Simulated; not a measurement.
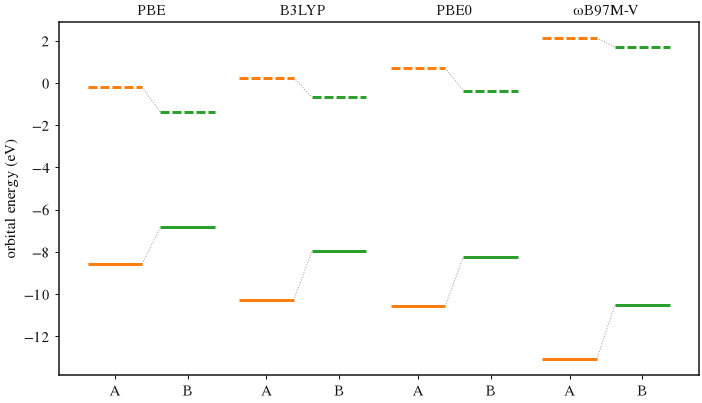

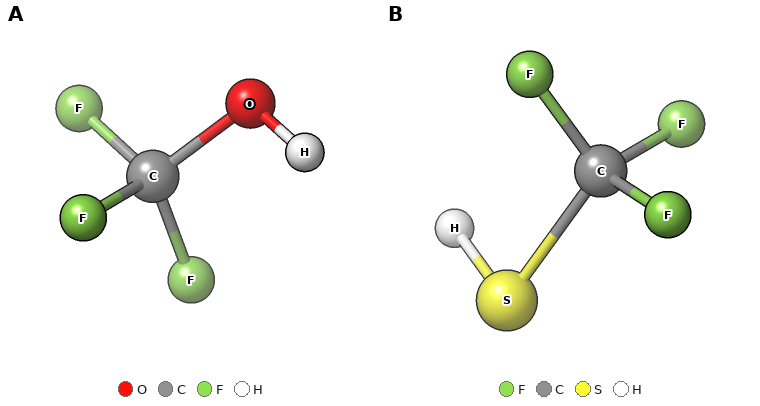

One change: A, CHF₃O (SMILES OC(F)(F)F), becomes B, CHF₃S (SMILES FC(F)(F)S). OH on C is replaced by SH. HOMO (solid) and LUMO (dashed) computed in def2-TZVPP at PBE0-D4/def2-TZVP geometries, both minima by their frequencies, gas phase. Empty levels above zero depend strongly on the basis.

**What does the change do to HOMO and LUMO?**

PBE: the HOMO rises by 1.74 eV, the LUMO falls by 1.18 eV, and the separation goes from 8.37 to 5.45 eV. B3LYP: the HOMO rises by 2.32 eV, the LUMO falls by 0.93 eV, and the separation goes from 10.54 to 7.29 eV. PBE0: the HOMO rises by 2.35 eV, the LUMO falls by 1.08 eV, and the separation goes from 11.27 to 7.84 eV. ωB97M-V: the HOMO rises by 2.60 eV, the LUMO falls by 0.42 eV, and the separation goes from 15.21 to 12.20 eV.

**Do the functionals agree on the effect?**

They agree on the direction for both levels; the HOMO shift lies between 1.74 and 2.60 eV and the LUMO shift between −1.18 and −0.42 eV, while the separations themselves differ by up to 6.8 eV between functionals.
